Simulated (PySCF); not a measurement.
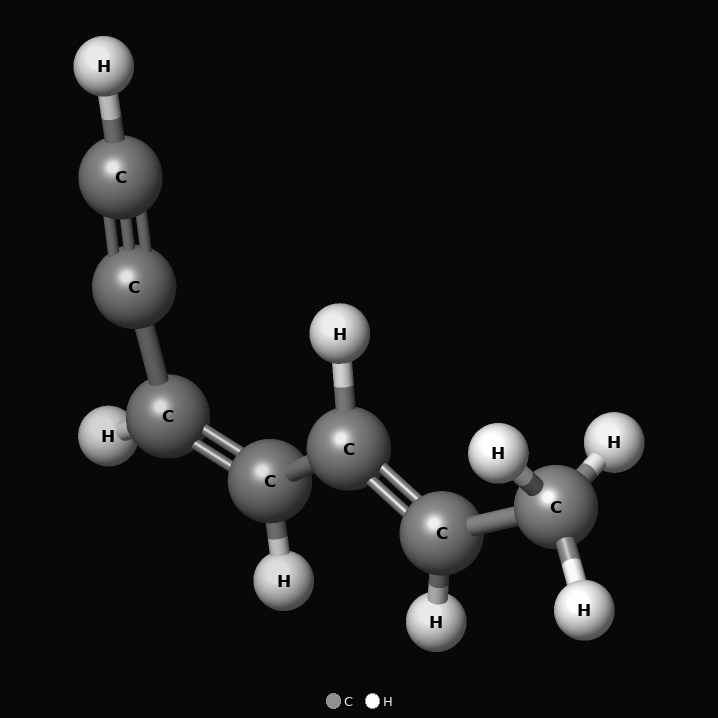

Geometry: a frame of a GFN2-xTB molecular-dynamics simulation, not a minimum. Method: PBE0/pcSseg-1, gas phase (PySCF 2.14.0).

> Estimate the HOMO energy (Kohn–Sham orbital).

−6.50 eV.

> Estimate the dipole moment.

1.15 D.

> Estimate the HOMO–LUMO gap.

5.47 eV.

Run time: the PBE0/pcSseg-1 NMR shielding run behind this (15 atoms in its input) took 43 s of wall time on one thread (processor not recorded).
